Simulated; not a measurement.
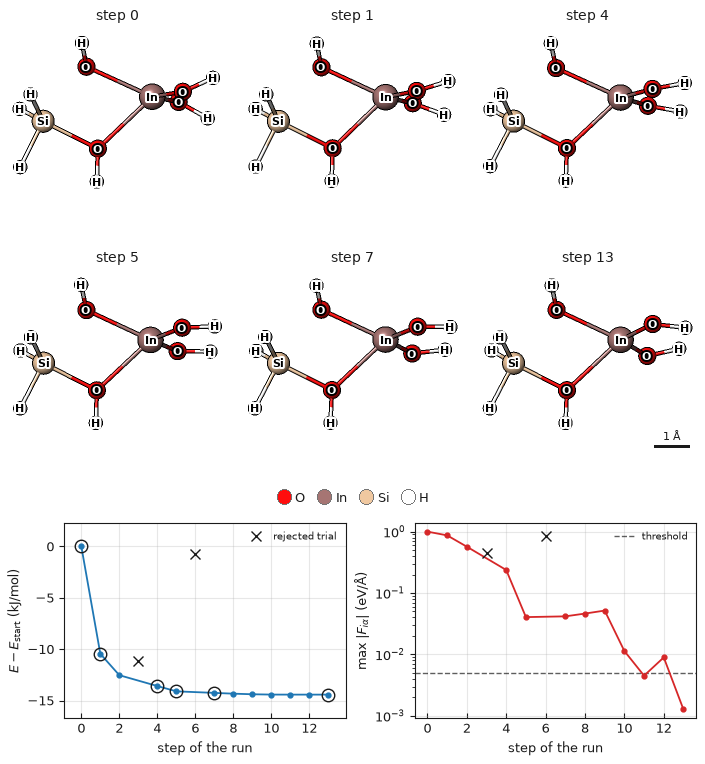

Frames of a relaxation of InSiH7O4, marked on the history of the run. Style: ball-and-stick. Shown from a free direction.

The start comes from PBE-D4/def2-SVP.

Theory: RKS PBE0-D4/def2-TZVP.

Input
```yaml
crystal:
  periodic: [false, false, false]
  atoms:
    - {symbol: O, position_ang: [-0.343554, 2.393254, 1.259331]}
    - {symbol: In, position_ang: [-1.069700, 0.760611, 0.304305]}
    - {symbol: O, position_ang: [-0.148235, -1.017775, 0.979712]}
    - {symbol: O, position_ang: [-2.854506, 0.415996, -0.578044]}
    - {symbol: O, position_ang: [0.569575, 0.126026, -1.046579]}
    - {symbol: Si, position_ang: [1.404263, -1.309504, -0.368198]}
    - {symbol: H, position_ang: [-1.085004, 2.905107, 1.636758]}
    - {symbol: H, position_ang: [0.215135, -0.971713, 1.884366]}
    - {symbol: H, position_ang: [-3.194582, 1.259266, -0.936277]}
    - {symbol: H, position_ang: [0.981545, 0.473198, -1.857540]}
    - {symbol: H, position_ang: [0.785407, -2.650225, -0.628821]}
    - {symbol: H, position_ang: [2.294362, -1.175877, 0.843358]}
    - {symbol: H, position_ang: [2.465594, -1.243363, -1.477671]}
basis:
  gaussian: {orbitals: def2-TZVP}
hamiltonian: {xc: pbe0, dispersion: d4}
relax: {f_tol: 0.005, max_steps: 150}
```

Command:
```bash
dft run in.yaml --threads 4 --pin off --events-out ev --progress --plain --max-ram 11315MiB
```

What happens along the run?

After 11 accepted moves (13 points after the start) the energy has fallen by 14.4 kJ/mol. Largest force component: 1 eV/Å at the start, 0.0013 eV/Å at the end. The line search rejected the trial steps at points 3, 6 of the run, counted from 0. The forces were under the threshold at step 11 (counted from 0), but the run went on from there. O4 moves most after the best rigid fit: 0.38 Å. Largest moves by element: O 0.38 Å, H 0.34 Å, In 0.06 Å, Si 0.01 Å. Some distances before and after: In2–O3 2.114 → 2.067 Å, In2–O4 2.021 → 1.976 Å, O1–In2 2.026 → 1.982 Å, O5–Si6 1.794 → 1.751 Å. Bond angles that change, for instance: O1–In2–O5 104.6° → 112.3°, O3–In2–O4 112.4° → 118.3°, O4–In2–O5 109.8° → 104.4°. Among other motions, torsion angles change about In2–O4 by about 45°, O1–In2 by about 35°. From step 0 to 1: H9 moves most (0.13 Å), energy −10.4 kJ/mol. From step 1 to 4: H9 moves most (0.10 Å), energy −3.14 kJ/mol. From step 4 to 5: O4 moves most (0.10 Å), energy −0.52 kJ/mol. From step 5 to 7: O4 moves most (0.07 Å), energy −0.15 kJ/mol. From step 7 to 13: O1 moves most (0.08 Å), energy −0.17 kJ/mol.

The PBE0-D4/def2-TZVP relaxation behind this (13 atoms in its input) took 1.9 min of wall time on 4 threads of Intel Xeon at 2.7 GHz. The host was shared, so the time is rough. The program was a development build.
